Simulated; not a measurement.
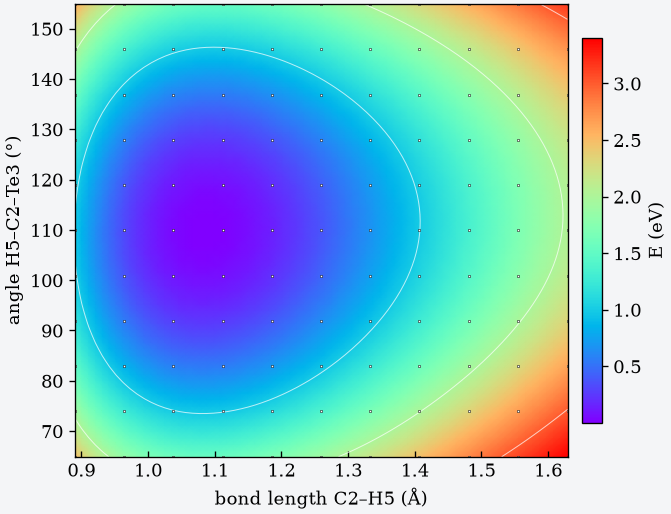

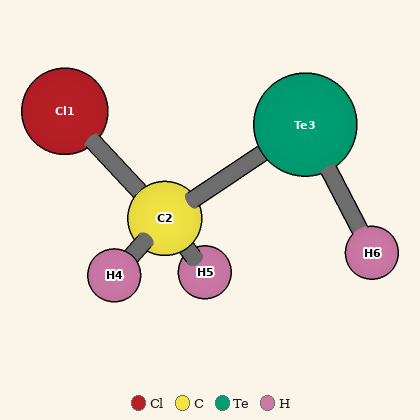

Energy landscape of CH₃ClTe, SMILES ClC[TeH]. 
- First axis: bond length C2–H5. Second axis: angle H5–C2–Te3.
- Nothing is relaxed (all other coordinates rigid).
- The grid has 11 × 11 points.
- All energies are given in eV relative to the relaxed molecule at the same level.
- The reference is spin-restricted, which grows unreliable where a bond is stretched far.
- All numbers below come from RKS PBE0-D4/def2-TZVP.

The picture shows a smooth colour map with a few white contour lines, dots at the grid points. Between grid points the surface is interpolated. The second picture is the structure at the lowest point.

Describe this landscape.

Answer. The lowest grid point is at bond length C2–H5 = 1.112 Å, angle H5–C2–Te3 = 110°, 0.011 eV from the relaxed molecule at the same level. No other kind of well shows on this grid. The highest grid point, bond length C2–H5 = 1.629 Å, angle H5–C2–Te3 = 65°, lies 3.39 eV above the lowest. Round the minimum the two coordinates are nearly uncoupled.

The input of one point:

```yaml
crystal:
  periodic: [false, false, false]
  atoms:
    - { symbol: Cl, position_ang: [-1.947787, 0.100069, -0.854057] }
    - { symbol: C, position_ang: [-0.234677, -0.095804, -0.47301] }
    - { symbol: Te, position_ang: [0.092403, 0.451679, 1.585013] }
    - { symbol: H, position_ang: [0.033595, -1.136912, -0.62457] }
    - { symbol: H, position_ang: [0.35177, 0.572958, -1.140379] }
    - { symbol: H, position_ang: [1.718252, 0.12341, 1.490589] }
basis:
  gaussian: { orbitals: def2-TZVP }
hamiltonian:
  xc: pbe0
  dispersion: d4
output:
  forces: true
```

Each point was launched as `dft run input.yaml --threads 1 --pin off --max-ram 2560MiB --backend cpu --events-out ev --progress --plain --runs-dir out`. The whole map (121 points run) took 11 min on 1 thread of Arm Neoverse V1, with other jobs on the host.
